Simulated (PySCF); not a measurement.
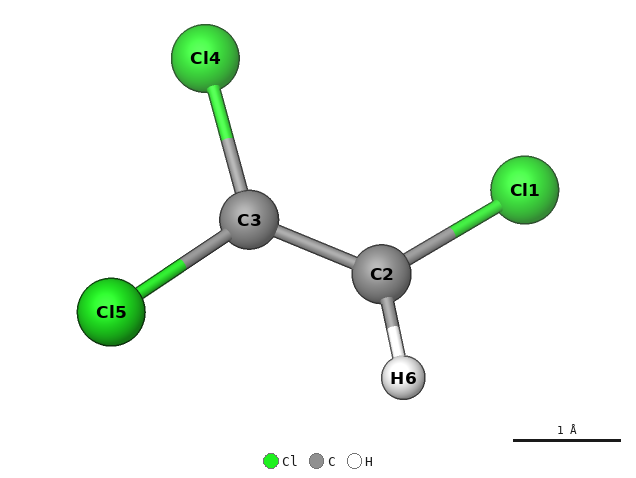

Atoms carry their numbers in the input. The computed structure is the end point of a PBE0-D3(BJ)/def2-SVP optimisation. No frequency run is at hand to confirm it as a minimum.

Give these bond angles: Cl1–C2–C3, Cl1–C2–H6, C3–C2–H6, C2–C3–Cl4, C2–C3–Cl5, Cl4–C3–Cl5.

```tsv
angle	degrees
Cl1–C2–C3	123.6
Cl1–C2–H6	116.0
C3–C2–H6	120.4
C2–C3–Cl4	123.6
C2–C3–Cl5	120.4
Cl4–C3–Cl5	116.0
```

Timing: the PBE0-D3(BJ)/def2-SVP geometry optimisation behind this (6 atoms in its input) took 23 s (wall time) on one thread of Arm Neoverse V1, with a peak memory of 0.38 GiB. The host was shared, so the time is rough.
